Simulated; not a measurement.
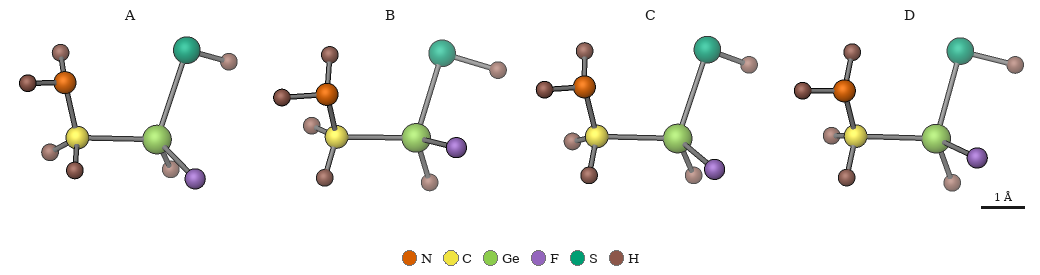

4 geometries from one relaxation of CH₆FGeNS, in shuffled order. A ball-and-stick model, seen at a tilt.

The run was meant to prepare an end point of a later path (inversion) calculation, from a guessed geometry; whether the relaxed structure still is that end point isn't judged here.

Computed with RKS PBE/def2-SVP. Set-up: no spin polarisation; force threshold 0.015 eV/Å; at most 40 steps.

Put them in the order of the run, from the start to the converged end.

Answer. B, D, C, A. They are steps 0, 9, 14, 25, at +0.329 eV, +0.033 eV, +0.017 eV relative to the last. The largest moves after the best rigid fit, 0.79 Å, are those of F and S atoms. Largest moves by element: F 0.79 Å, S 0.79 Å, H 0.69 Å, N 0.44 Å, C 0.14 Å, Ge 0.06 Å. Some distances before and after: H–N 1.092 → 1.027 Å, Ge–H 1.505 → 1.556 Å, C–H 1.064 → 1.110 Å, C–Ge 1.933 → 1.978 Å. Among the angles between lasting bonds that change: N–C–H 109.2° → 117.2°, C–N–H 104.4° → 111.4°, F–Ge–H 110.9° → 103.9°. Among other motions, groups turn about C–Ge by about 50°, Ge–S by about 30°. The energy falls by 0.329 eV in 25 geometry steps. Largest force component: 2 eV/Å at the start, 0.0061 eV/Å at the end.

The PBE/def2-SVP relaxation behind this (11 atoms in its input) took 75 s of wall time on 2 threads of Intel Xeon Platinum 8175M (Skylake/Cascade Lake), with a peak memory of 0.21 GiB. Launch command: `dft run input.yaml --threads 2 --pin off --max-ram 3072MiB --backend cpu --events-out ev --progress --plain --runs-dir out`. The host was shared, and the program was a development build.
